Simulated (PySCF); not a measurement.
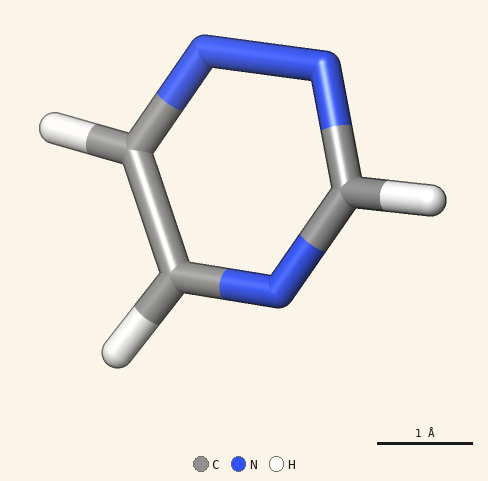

This is the input geometry for a relaxation of C3H3N3. Style: stick. Shown at a tilt.

The start comes from MMFF94s. Its atoms were then displaced at random by about 0.03 Å.

Method: PBE0-D3(BJ)/def2-SVP geometry optimisation, gas phase in PySCF 2.14.0, density-fitted response routines.

```xyz
9

C    -0.7306   -0.7916    0.0587
C    -1.0750    0.6197    0.0008
N    -0.1146    1.5189   -0.0767
N     1.3188    1.0679   -0.0802
C     1.4148   -0.2927   -0.0612
N     0.4494   -1.1941    0.0216
H    -1.5610   -1.4532    0.0937
H    -2.0154    1.0501    0.0059
H     2.4461   -0.5943    0.0119
```

**Where does the relaxation end?**

N4 moves most after the best rigid fit: 0.11 Å. By element the largest moves are N 0.11 Å, C 0.06 Å, H 0.05 Å. Near-neighbour distances that change, for instance: N3–N4 1.503 → 1.317 Å, C1–N6 1.247 → 1.322 Å, C2–H8 1.034 → 1.094 Å, C1–C2 1.454 → 1.398 Å. Bond angles that change, for instance: N3–N4–C5 111.5° → 118.5°, C2–C1–H7 114.9° → 121.5°, C1–C2–H8 128.3° → 122.2°. The energy falls by 0.928 eV in 8 geometry steps.

Final geometry:

```xyz
9

C    -0.7686   -0.7502    0.0467
C    -1.0172    0.6245   -0.0080
N    -0.0232    1.5010   -0.0681
N     1.2146    1.0519   -0.0754
C     1.4130   -0.2613   -0.0222
N     0.4726   -1.2046    0.0401
H    -1.5860   -1.4793    0.0961
H    -2.0315    1.0345   -0.0038
H     2.4591   -0.5858   -0.0311
```

After the run, drawn alike:

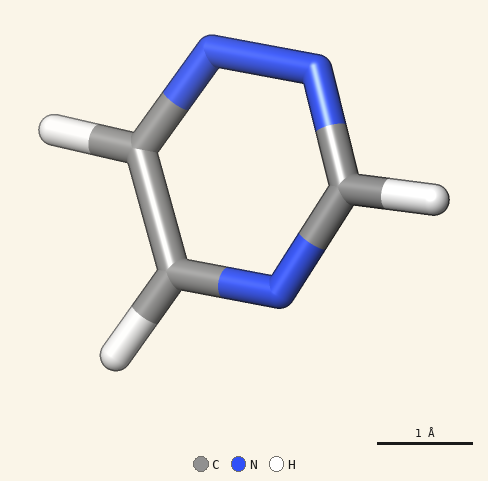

Run time: the PBE0-D3(BJ)/def2-SVP geometry optimisation behind this (9 atoms in its input) needed 28 s on one thread of Arm Neoverse V1, with a peak memory of 0.4 GiB. The host was shared, so the time is rough.
